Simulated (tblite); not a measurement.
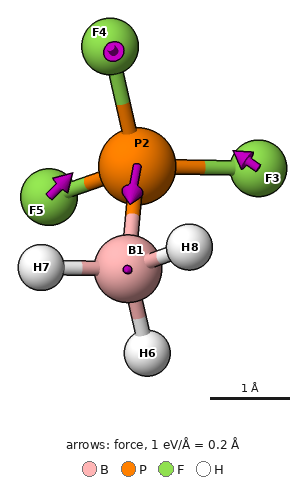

Starting geometry of BPH3F3 with the computed forces as purple arrows. Style: ball-and-stick. Shown from a free direction.

These are results of GFN2-xTB geometry optimisation, gas phase in tblite, not measurements. 

Question: What follows when this structure is relaxed?

Answer: It isn't relaxed: the largest force vector, on P2, is 3.57 eV/Å. The atoms end up moving mostly along the starting forces (cosine between the two patterns 0.87). The energy falls by 30.7 kcal/mol in 14 geometry steps. The largest moves after the best rigid fit, 0.27 Å, are those of F4 and F5. By element the largest moves are F 0.27 Å, P 0.16 Å, B 0.12 Å, H 0.04 Å. Some distances before and after: P2–F5 1.689 → 1.585 Å, P2–F4 1.676 → 1.585 Å, P2–F3 1.664 → 1.585 Å, B1–P2 1.908 → 1.870 Å. Among the angles between lasting bonds that change: F3–P2–F4 110.2° → 94.7°, F3–P2–F5 109.5° → 94.7°, B1–P2–F3 109.1° → 121.8°.
